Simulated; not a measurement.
# C3H8FN (SMILES CN(C)CF): what the fields show

Input file:

```
crystal:
  periodic: [false, false, false]
  atoms:
    - {symbol: C, position_ang: [-1.275823, 0.361878, 0.430595]}
    - {symbol: N, position_ang: [-0.162602, -0.219742, -0.286162]}
    - {symbol: C, position_ang: [0.601300, -1.157881, 0.506067]}
    - {symbol: C, position_ang: [0.594651, 0.678161, -1.039833]}
    - {symbol: F, position_ang: [1.316295, 1.608396, -0.255976]}
    - {symbol: H, position_ang: [-1.840733, 1.015630, -0.236942]}
    - {symbol: H, position_ang: [-1.942823, -0.432478, 0.773553]}
    - {symbol: H, position_ang: [-0.963191, 0.949490, 1.305416]}
    - {symbol: H, position_ang: [1.389455, -1.599496, -0.107047]}
    - {symbol: H, position_ang: [-0.053513, -1.962134, 0.849445]}
    - {symbol: H, position_ang: [1.068278, -0.695303, 1.387141]}
    - {symbol: H, position_ang: [1.343912, 0.143113, -1.627627]}
    - {symbol: H, position_ang: [-0.054706, 1.275467, -1.683828]}
basis:
  gaussian: {orbitals: def2-TZVPP}
hamiltonian: {xc: pbe0, dispersion: d4}
output: {orbitals: {seedname: orbitals}}
```

Launched as:

```sh
dft run in.yaml --threads 4 --pin off --events-out ev --progress --plain --max-ram 10444MiB
```

Geometry: PBE0-D4/def2-TZVP.

The calculation used RKS PBE0-D4/def2-TZVPP.

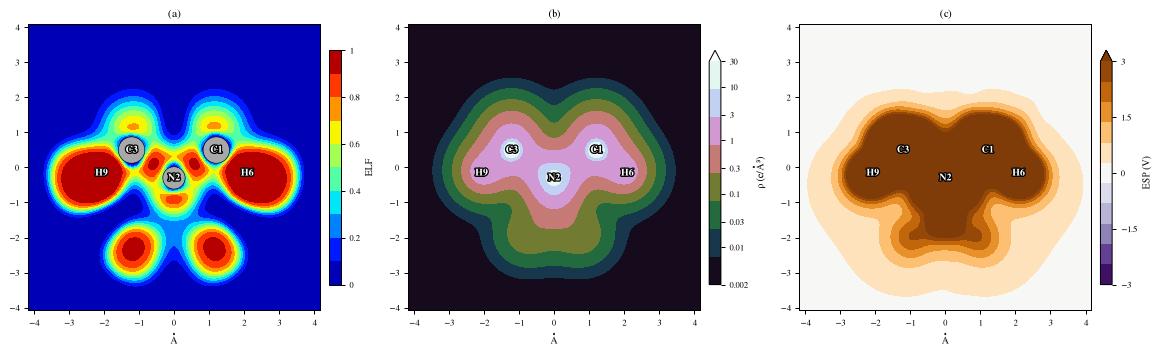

Figure 1. (a) electron localisation function; (b) electron density; (c) molecular electrostatic potential on the plane of atoms C1, N2 and C3. Grey discs cover the atomic cores in the ELF map.

What do the fields say about this system?

Answer. The section cuts through C, N and H sites.
C–H (1.09 Å): ρ at the midpoint is about 2 e/Å³; the ELF climbs to about 1 towards the hydrogen, as it does in any bond to H; a covalent bond by its length.
C–N (1.45 Å): ρ is about 2 e/Å³ halfway; the ELF peaks at about 0.90 between the atoms; a covalent bond.
The potential has no marked negative region in this plane.

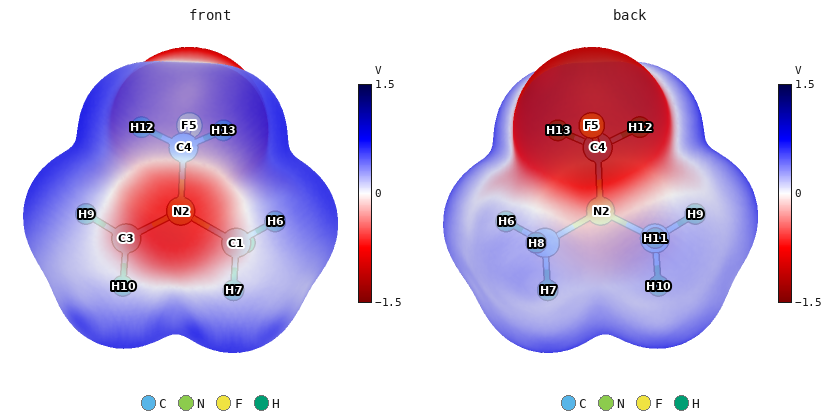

Figure 2. The electrostatic potential painted on the density surface at 0.001 e/bohr³, seen from the front and from behind; red is negative and blue positive.

Describe the electrostatic potential map.

Answer. The most negative region (about −1.1 V, or −25 kcal/mol for a unit charge) lies over F5, the most positive (about +0.7 V, or +16 kcal/mol for a unit charge) over the H atoms.

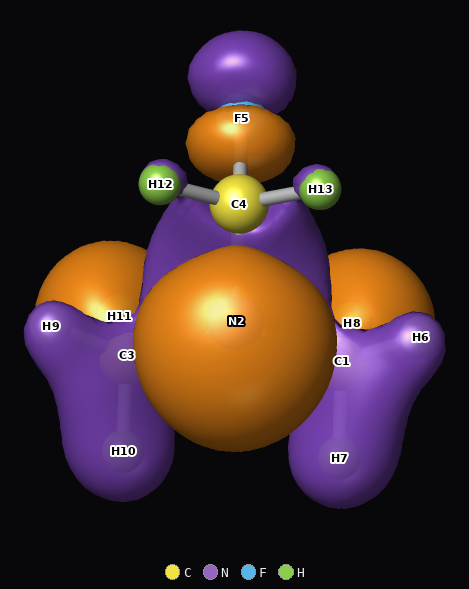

Figure 3. The HOMO at ±0.08 Å⁻³ᐟ² (orange and purple are the two phases), seen at a tilt.

What is the character of this orbital?

Answer. It lies mainly on N2 (about 55 %), C1 (about 10 %), C3 (about 10 %), C4 (about 5 %) and F5 (about 5 %). Its energy is −6.81 eV.

The PBE0-D4/def2-TZVPP single point behind this (13 atoms in its input) took 2.2 s of wall time on 4 threads of Arm Neoverse V2. The host was shared, so the time is rough. The program was a development build.
